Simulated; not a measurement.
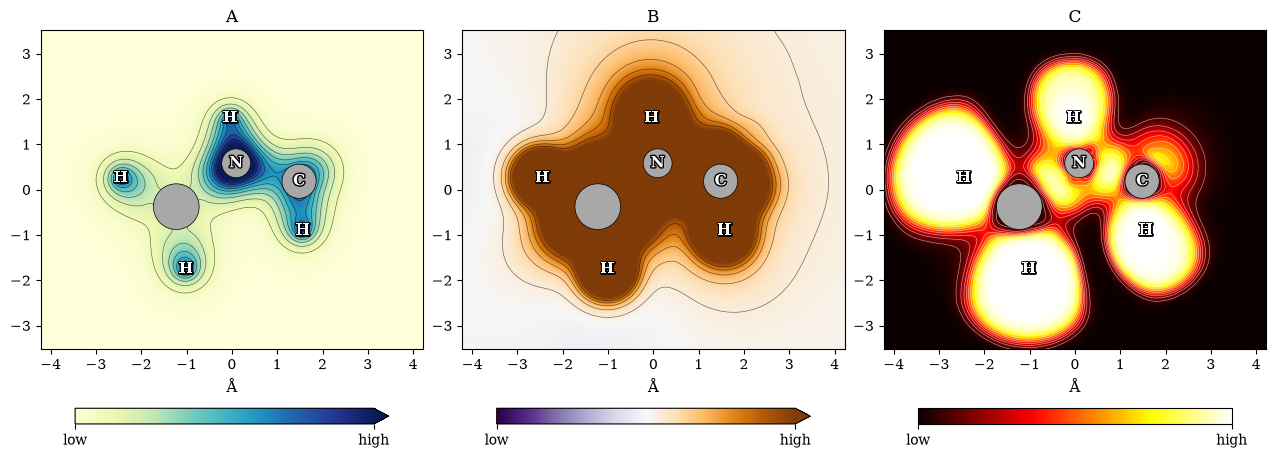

CH$_{6}$FNSi (SMILES CN[SiH2]F): 3 fields on the plane of atoms N2, C1 and H7, with unlabelled colour scales. Grey discs cover the atomic cores.

Theory: RKS BHLYP-D4/def2-SVP.

Input file:

```
crystal:
  periodic: [false, false, false]
  atoms:
    - { symbol: C, position_ang: [-0.7817, 0.8445, -0.6624] }
    - { symbol: "N", position_ang: [-0.4524, 0.0985, 0.4858] }
    - { symbol: Si, position_ang: [0.9909, -0.7401, 0.5991] }
    - { symbol: F, position_ang: [1.0162, -1.9192, -0.459] }
    - { symbol: H, position_ang: [-0.9164, 0.2622, -1.5909] }
    - { symbol: H, position_ang: [-1.803, 1.375, -0.4961] }
    - { symbol: H, position_ang: [-0.0843, 1.6952, -0.8643] }
    - { symbol: H, position_ang: [-1.1438, -0.5621, 0.66] }
    - { symbol: H, position_ang: [1.1189, -1.2832, 2.0211] }
    - { symbol: H, position_ang: [2.1387, 0.1781, 0.3098] }
basis:
  gaussian: { orbitals: def2-SVP }
hamiltonian:
  xc: { name: BHLYP }
  dispersion: d4
relax:
  f_tol: 0.015
  max_steps: 40
output:
  orbitals: {}
```

Run with:

```sh
dft run input.yaml --threads 1 --pin off --max-ram 2048MiB --backend cpu --events-out ev --progress --plain --runs-dir out
```

The fields are those of the relaxed geometry.

> Match the panels to the quantities (electron density, electron localisation function and electrostatic potential).

Panel A: electron density. Panel B: electrostatic potential (strongly positive close to the atoms and fading to about zero outside). Panel C: electron localisation function. From the grid: C–N (1.44 Å): ρ at the midpoint is about 1.9 e/Å³; the ELF peaks at about 0.95 between the atoms: a shared electron pair. N–H (1.01 Å): ρ is about 2.8 e/Å³ halfway; the ELF climbs to about 1 towards the hydrogen, as it does in any bond to H: a covalent bond by its length.

The BHLYP-D4/def2-SVP relaxation behind this (10 atoms in its input) took 55 s (wall time) on one thread of Intel Xeon Platinum 8488C (Sapphire Rapids), with a peak memory of 0.19 GiB. The host was shared, so the time is rough. The program was a development build.
